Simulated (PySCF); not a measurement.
# H2S3: SVWN5/STO-3G

Aim: the vertical ionisation energy of H2S3 at SVWN5/STO-3G, from 2 runs. 

Program for the calculation: PySCF 2.14.0.

7 further runs of the same task are left out: 1 that didn't finish, 6 set aside as unsound or not needed.

**1. Starting point**

The species is H2S3 (5 atoms), meant as a singlet with charge 0. The coordinates come from a GFN2-xTB relaxation.

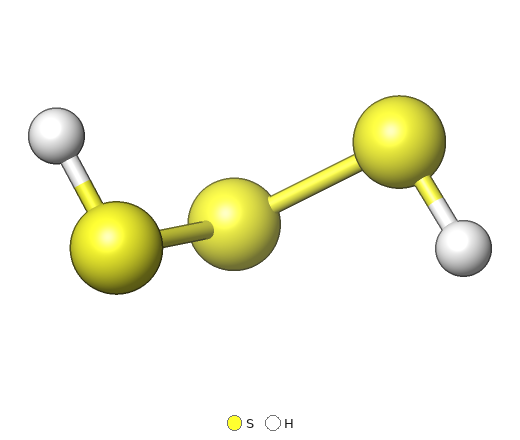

The structure, seen from a chosen angle (sulfur yellow, hydrogen white).

**2. The energy at SVWN5/STO-3G**

File job.py:

```python
# H2S3
from pyscf import gto, dft

mol = gto.Mole()
mol.atom = '''
S    0.623850   0.138460   1.545950
S    0.177730   0.953140  -0.282180
S   -0.690650  -0.503070  -1.435750
H    1.854960  -0.303010   1.262950
H   -1.965890  -0.285520  -1.090980
'''
mol.verbose = 4
mol.charge = 0
mol.basis = 'sto-3g'
mol.max_memory = 1860
mol.build()

ks = dft.RKS(mol, xc='svwn')
ks.conv_tol = 1e-10
ks.grids.level = 5
ks.kernel()
if not ks.converged:
    ks = ks.newton().run(ks.mo_coeff, ks.mo_occ)

e_tot = ks.e_tot
print('E = %.10f Eh' % e_tot)
```

The run is started by

```bash
$ OMP_NUM_THREADS=1 python job.py
```

The log of the run:

```text
PySCF version 2.14.0

[... 71 lines left out ...]
converged SCF energy = -1178.29608605774
E = -1178.2960860577 Eh
```

It took 1 s on 1 thread of AMD EPYC 9R45 (Zen 5), shared host; peak memory 0.15 GiB.

**3. The doublet cation, same level**

File calc.py:

```python
from pyscf import gto, dft

system = gto.Mole()
system.atom = '''
S    0.623850   0.138460   1.545950
S    0.177730   0.953140  -0.282180
S   -0.690650  -0.503070  -1.435750
H    1.854960  -0.303010   1.262950
H   -1.965890  -0.285520  -1.090980
'''
system.charge = 1
system.basis = 'sto-3g'
system.max_memory = 1860
system.verbose = 3
system.spin = 1
system.build()

mf = dft.UKS(system, xc='svwn')
mf.conv_tol = 1e-10
mf.grids.level = 5
mf.kernel()
if not mf.converged:
    mf = mf.newton().run(mf.mo_coeff, mf.mo_occ)

e_final = mf.e_tot
print(f'total energy: {e_final:.8f} hartree')
```

The run is started by

```bash
$ OMP_NUM_THREADS=1 python calc.py
```

The log of the run:

```text
WARN: HOMO -0.367365679142745 >= LUMO -0.366558593318664

WARN: HOMO -0.367401149515032 >= LUMO -0.36660357607874

WARN: HOMO -0.367277607047113 >= LUMO -0.366867490152128

WARN: HOMO -0.367214646594544 >= LUMO -0.366633012703184

WARN: HOMO -0.3670866975236 >= LUMO -0.36646552499174

WARN: HOMO -0.367015664427494 >= LUMO -0.366542039609442

WARN: HOMO -0.366914591453818 >= LUMO -0.36633423932165

WARN: HOMO -0.366952676831315 >= LUMO -0.366314338482482

WARN: HOMO -0.366929573645714 >= LUMO -0.366399825374774

WARN: HOMO -0.367302303968685 >= LUMO -0.366363825417503

WARN: HOMO -0.367302274312418 >= LUMO -0.366352378277555

WARN: HOMO -0.367124266860038 >= LUMO -0.366574797174253

WARN: HOMO -0.367014306083947 >= LUMO -0.366309847489231

WARN: HOMO -0.366953139526986 >= LUMO -0.366323295534936

WARN: HOMO -0.366964386223944 >= LUMO -0.366304515153749

WARN: HOMO -0.366830661474122 >= LUMO -0.366402759023957

WARN: HOMO -0.36694281163763 >= LUMO -0.366483640691856

WARN: HOMO -0.366976007911829 >= LUMO -0.366412024383675

WARN: HOMO -0.36696801387498 >= LUMO -0.366449068014658

WARN: HOMO -0.366988671605368 >= LUMO -0.366464196137198

WARN: HOMO -0.366987217967362 >= LUMO -0.366470175874511

WARN: HOMO -0.366982308864329 >= LUMO -0.366466211552902

WARN: HOMO -0.366982729561655 >= LUMO -0.366467472872672

WARN: HOMO -0.366982982385758 >= LUMO -0.366467388591436

WARN: HOMO -0.366982958366321 >= LUMO -0.366467382432811

WARN: HOMO -0.366982959957521 >= LUMO -0.366467381181295

WARN: HOMO -0.366982741945544 >= LUMO -0.366467393920989

SCF not converged.
SCF energy = -1178.07122358096 after 50 cycles  <S^2> = 0.75059422  2S+1 = 2.0005941

WARN: HOMO -0.367108493437407 >= LUMO -0.366363613565574

converged SCF energy = -1178.07122427945  <S^2> = 0.7505942  2S+1 = 2.0005941
total energy: -1178.07122428 hartree
```

Run time: 6 s. Hardware: 1 thread of AMD EPYC 9R45 (Zen 5), shared host; peak memory 0.18 GiB.

**4. What came out**

At SVWN5/STO-3G:

| quantity | value |
| --- | --- |
| singlet H2S3: total energy | -1178.29609 Eh |
| singlet H2S3: dipole moment | 0.35 D |
| singlet H2S3: HOMO energy | -2.22 eV |
| singlet H2S3: LUMO energy | 2.62 eV |
| singlet H2S3: HOMO–LUMO gap | 4.83 eV |
| doublet cation: total energy | -1178.07122 Eh |
| doublet cation: HOMO energy (highest over α and β) | -9.99 eV |
| doublet cation: LUMO energy (lowest over α and β) | -9.97 eV |
| doublet cation: ⟨S²⟩ | 0.751 |
| vertical ionisation energy (to the doublet cation) | 6.119 eV |

In words: Removing an electron at fixed nuclei costs 6.12 eV (590 kJ/mol). The negative HOMO energy of the first species, 2.22 eV, lies 3.90 eV below that difference. In a minimal basis such a difference can be off by several eV, whatever the method.
